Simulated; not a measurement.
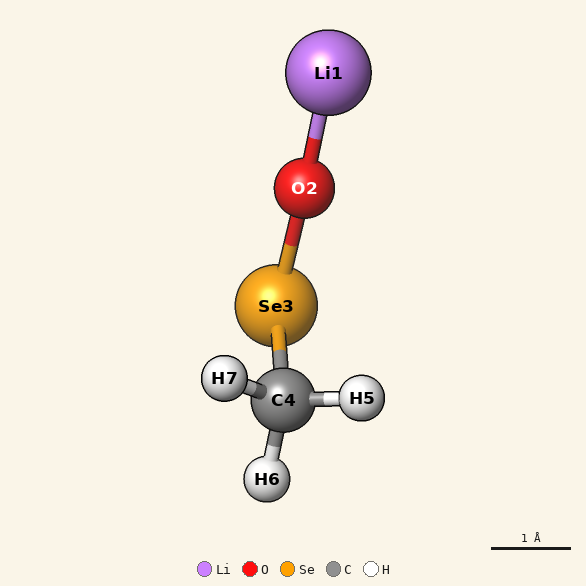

Orthographic view with a scale bar. Computed geometry: PBE0-D4/def2-TZVP optimisation. No frequency run is at hand to confirm it as a minimum.

Write Cartesian coordinates in Å in the frame of the picture: x to the right, y up, z towards the viewer, origin at the mean of the atomic positions.

```xyz
7
CH3LiOSe
Li   0.46   3.12   0.07
O    0.16   1.65  -0.47
Se  -0.20   0.15  -1.29
C   -0.11  -1.05   0.22
H    0.88  -1.03   0.66
H   -0.32  -2.06  -0.15
H   -0.86  -0.78   0.96
```

The PBE0-D4/def2-TZVP relaxation behind this (7 atoms in its input) took 36 s of wall time on 2 threads of Arm Neoverse V2. The host was shared, so the time is rough. The program was a development build.
